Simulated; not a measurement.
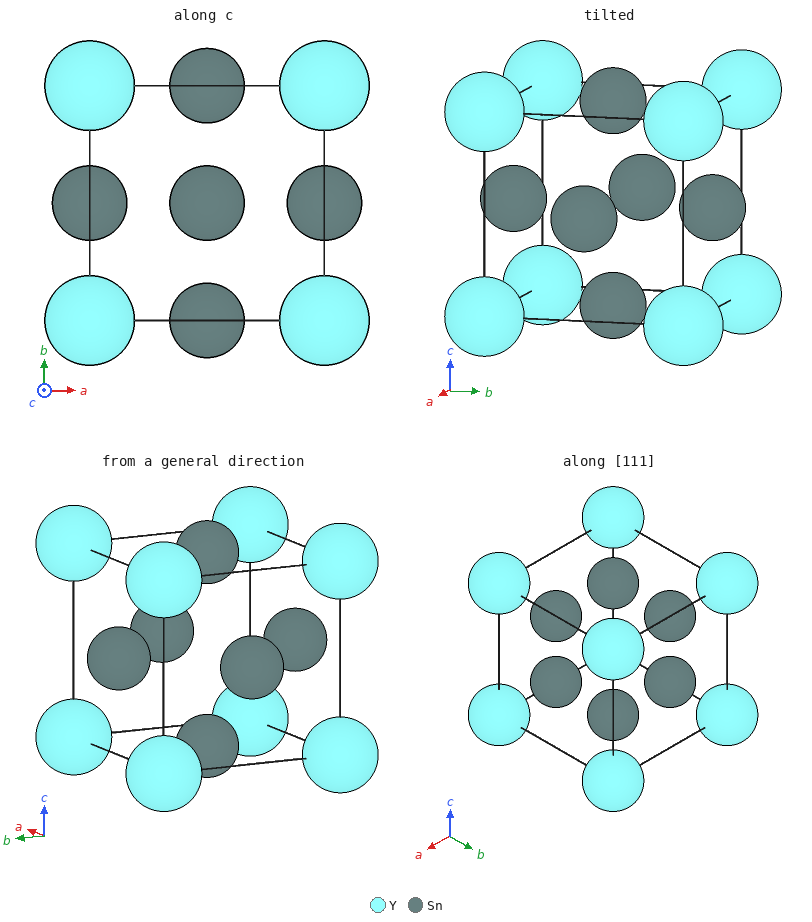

The figure gives a spheres-only picture of the atoms, viewed along the c axis, slightly off an axis, from a general direction and along [111]. Thin lines show the conventional unit cell, with boundary atoms drawn in all their periodic places.

The cell is given by a = 4.743 Å, b = 4.743 Å, c = 4.743 Å, α = 90.00°, β = 90.00°, γ = 90.00°.

Formula?

YSn3. The cell holds 1 Y, 3 Sn, counting shared atoms by their share.

Identify the space group.

Pm-3m (No. 221), with Y on 1a and Sn on 3c.

Which textbook structure type do you recognise?

Cu₃Au (L1₂) type.

The initial geometry was a structure type known for this compound. Earlier steps of the study, as a rule a relaxation of our own, may have changed the cell and positions, so they can lie some per cent off the listed ones. The program was used for an electronic-structure calculation on it.

Time and hardware: the PBE single point with spin-orbit coupling behind this (4 atoms in its input) took 5.1 s (wall time) on 8 threads of Arm Neoverse V1, with a peak memory of 1.2 GiB. The host was shared with other jobs. The program was a development build.
